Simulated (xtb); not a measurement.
**C4H5NSe (SMILES C=CC[Se]C#N): GFN0-xTB**

Aim: the energy change on altering one bond length of C4H5NSe at GFN0-xTB, from 2 runs. 

The calculation is run with xtb 6.7.1.

11 further runs of the same task are left out: 11 set aside as unsound or not needed.

## 1. The molecule

C4H5NSe has 11 atoms, charge 0, and is taken as a singlet. As SMILES, `C=CC[Se]C#N`. The shape comes from GFN2-xTB, which is rough for such elements, and wasn't checked as a minimum. This is one conformer, not always the lowest.

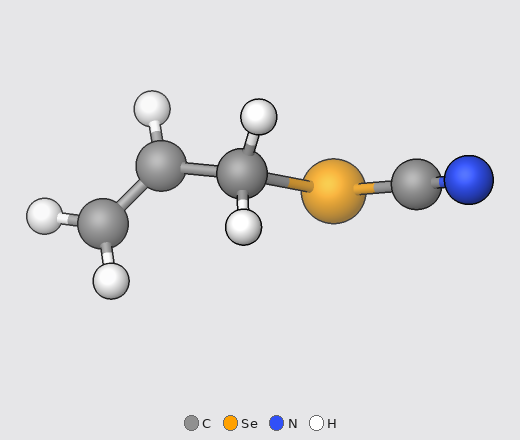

The structure, seen from a chosen angle (carbon grey, selenium orange, nitrogen blue, hydrogen white).

## 2. Energy and forces at GFN0-xTB

The input, coord:

```
$coord angs
     0.5854600    -2.0432300    -0.3790300  C
     0.2738100    -1.0947000     0.4878300  C
     0.2276800     0.3454100     0.1443600  C
    -1.6832700     0.9724800     0.0946300  Se
    -1.2559500     2.7210100    -0.1360700  C
    -0.9799900     3.8250700    -0.2817000  N
     0.6180300    -3.0812700    -0.0976800  H
     0.8350500    -1.8146100    -1.4024900  H
     0.0226200    -1.3430400     1.5113400  H
     0.6449000     0.5484300    -0.8425500  H
     0.7116600     0.9644400     0.9013600  H
$end
```

Started as:

```bash
$ xtb --grad --gfn0 --uhf 0 -P 1 -- coord | tee coord.out
```

Standard output:

```text
* xtb version 6.7.1
[...]
[WARNING] Please study the warnings concerning your input carefully
-1- prog_main_parseArguments: The use of '--gfn0' is discouraged, please use '--gfn 0' next time
########################################################################
[...]
          :  # basis functions                  40          :
[...]
          :  # electrons                        32          :
[...]
 Zeroth order Hamiltonian       ...        0 min,  0.000 sec (  7.928%)
[...]
         ::                     SUMMARY                     ::
         :::::::::::::::::::::::::::::::::::::::::::::::::::::
         :: total energy             -17.367218351002 Eh    ::
         :: gradient norm              0.035710948901 Eh/a0 ::
         :: HOMO-LUMO gap              3.134286812204 eV    ::
         ::.................................................::
         :: H0 energy                -17.565683366259 Eh    ::
         :: repulsion energy           0.278810883347 Eh    ::
         :: electrostat energy        -0.066528935155 Eh    ::
         :: -> Gsolv                   0.000000000000 Eh    ::
         ::    -> Gsasa                0.000000000000 Eh    ::
         ::    -> Gshift               0.000000000000 Eh    ::
         :: dispersion energy         -0.003187644426 Eh    ::
         :: short-range corr.         -0.010629288508 Eh    ::
         :: add. restraining           0.000000000000 Eh    ::
         :: total charge               0.000000000000 e     ::
         :::::::::::::::::::::::::::::::::::::::::::::::::::::
[...]
        16        2.0000           -0.4066077             -11.0644 (HOMO)
        17                         -0.2914248              -7.9301 (LUMO)
[...]
     #   Z          covCN         q      C6AA      α(0)
     1   6 C        2.839    -0.320    39.008    10.203
     2   6 C        2.923    -0.043    30.633     9.048
     3   6 C        3.789    -0.070    24.452     7.128
     4  34 Se       1.981    -0.174   233.460    26.696
     5   6 C        1.889     0.507    21.093     7.409
     6   7 N        0.918    -0.656    37.819     8.897
     7   1 H        0.926     0.185     1.178     1.697
     8   1 H        0.926     0.187     1.168     1.690
     9   1 H        0.925     0.139     1.468     1.894
    10   1 H        0.925     0.124     1.579     1.965
    11   1 H        0.925     0.121     1.608     1.983
[...]
     #   Z sym  total        # sym  WBO       # sym  WBO       # sym  WBO
 ---------------------------------------------------------------------------
     1   6 C    3.987 --     2 C    1.959     7 H    0.979     8 H    0.976
     2   6 C    3.985 --     1 C    1.959     3 C    1.052     9 H    0.971
     3   6 C    3.967 --     2 C    1.052    10 H    0.970    11 H    0.966
                             4 Se   0.914
     4  34 Se   2.347 --     5 C    1.164     3 C    0.914     6 N    0.192
     5   6 C    3.839 --     6 N    2.652     4 Se   1.164
     6   7 N    2.876 --     5 C    2.652     4 Se   0.192
     7   1 H    0.988 --     1 C    0.979
     8   1 H    0.985 --     1 C    0.976
     9   1 H    0.983 --     2 C    0.971
    10   1 H    0.979 --     3 C    0.970
    11   1 H    0.984 --     3 C    0.966
 ---------------------------------------------------------------------------
[...]
          | TOTAL ENERGY              -17.367218351002 Eh   |
          | GRADIENT NORM               0.035710948901 Eh/α |
          | HOMO-LUMO GAP               3.134286812204 eV   |
           -------------------------------------------------
[...]
```

Standard error:

```text
normal termination of xtb
```

It took 0.038 s on 1 thread of Intel Xeon Platinum 8488C (Sapphire Rapids), shared host.

## 3. The distorted shape at the same level

The input, xcontrol:

```
$chrg 0
$spin 0
$end
```

The input, input.xyz:

```xyz
11
C4H5NSe
C      0.575688    -1.731800    -0.463440
C      0.264038    -0.783270     0.403420
C      0.217908     0.656840     0.059950
Se    -1.693042     1.283910     0.010220
C     -1.265722     3.032440    -0.220480
N     -0.989762     4.136500    -0.366110
H      0.618030    -3.081270    -0.097680
H      0.825278    -1.503180    -1.486900
H      0.012848    -1.031610     1.426930
H      0.635128     0.859860    -0.926960
H      0.701888     1.275870     0.816950
```

Started as:

```bash
$ xtb --grad --gfn 0 -I xcontrol -- input.xyz | tee xtb.out
```

Standard output (excerpt; [...] marks lines left out):

```text
* xtb version 6.7.1
[...]
          :  # basis functions                  40          :
[...]
          :  # electrons                        32          :
[...]
 Zeroth order Hamiltonian       ...        0 min,  0.000 sec ( 11.933%)
[...]
         ::                     SUMMARY                     ::
         :::::::::::::::::::::::::::::::::::::::::::::::::::::
         :: total energy             -17.335254293262 Eh    ::
         :: gradient norm              0.096680408020 Eh/a0 ::
         :: HOMO-LUMO gap              3.135977328796 eV    ::
         ::.................................................::
         :: H0 energy                -17.514445135217 Eh    ::
         :: repulsion energy           0.259269948519 Eh    ::
         :: electrostat energy        -0.066238164305 Eh    ::
         :: -> Gsolv                   0.000000000000 Eh    ::
         ::    -> Gsasa                0.000000000000 Eh    ::
         ::    -> Gshift               0.000000000000 Eh    ::
         :: dispersion energy         -0.003211653750 Eh    ::
         :: short-range corr.         -0.010629288508 Eh    ::
         :: add. restraining           0.000000000000 Eh    ::
         :: total charge               0.000000000000 e     ::
         :::::::::::::::::::::::::::::::::::::::::::::::::::::
[...]
        16        2.0000           -0.4066230             -11.0648 (HOMO)
        17                         -0.2913779              -7.9288 (LUMO)
[...]
          | TOTAL ENERGY              -17.335254293262 Eh   |
          | GRADIENT NORM               0.096680408020 Eh/α |
          | HOMO-LUMO GAP               3.135977328796 eV   |
           -------------------------------------------------
[...]
```

Standard error:

```text
normal termination of xtb
```

Run time: 0.034 s. Hardware: 1 thread of Intel Xeon Platinum 8488C (Sapphire Rapids), shared host.

## 4. What came out

Level: GFN0-xTB.

| quantity | value |
| --- | --- |
| first shape: total energy | -17.36722 Eh |
| first shape: dipole moment | 5.79 D |
| first shape: HOMO energy | -11.06 eV |
| first shape: LUMO energy | -7.93 eV |
| first shape: HOMO–LUMO gap | 3.13 eV |
| first shape: dispersion energy | -8.37 kJ/mol |
| first shape: largest force on an atom | 1.316 eV/Å |
| first shape: mean polarisability (D4 model) | 78.6 bohr³ |
| distorted shape: total energy | -17.33525 Eh |
| distorted shape: dipole moment | 5.05 D |
| distorted shape: HOMO energy | -11.06 eV |
| distorted shape: LUMO energy | -7.93 eV |
| distorted shape: HOMO–LUMO gap | 3.14 eV |
| distorted shape: dispersion energy | -8.43 kJ/mol |
| distorted shape: largest force on an atom | 3.700 eV/Å |
| distorted shape: mean polarisability (D4 model) | 79.1 bohr³ |
| energy change with the C1–H7 bond stretched from 1.076 to 1.399 Å | 0.870 eV |

What this shows: With the C1–H7 bond stretched from 1.076 to 1.399 Å the energy rises by 0.87 eV (83.9 kJ/mol). The first shape isn't relaxed at this level, so the change isn't measured from a minimum. The largest force (first shape) is 1.32 eV/Å: the shape isn't a stationary point for this species at this level.
